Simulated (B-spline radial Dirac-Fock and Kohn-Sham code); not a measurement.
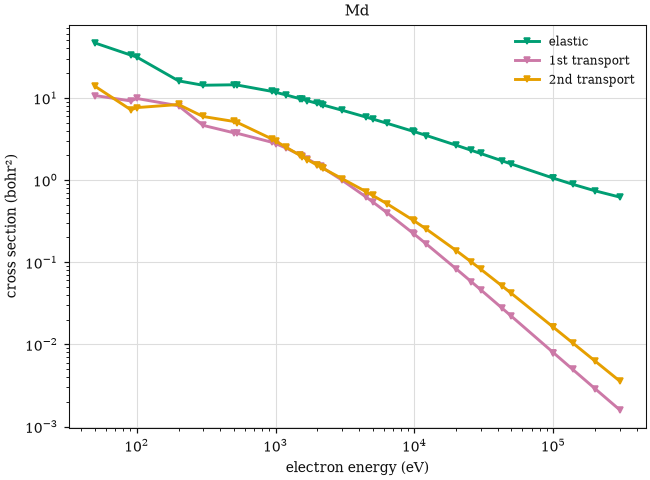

Integrated elastic and transport cross sections for electrons against energy. The figure is for neutral Md. Method: Dirac partial waves in the static Dirac–Fock field with Furness–McCarthy exchange, no polarisation or absorption (computed with a radial B-spline solver).

What are the elastic and first transport cross sections at 531 eV?

Answer. 14.3 and 3.70 bohr².
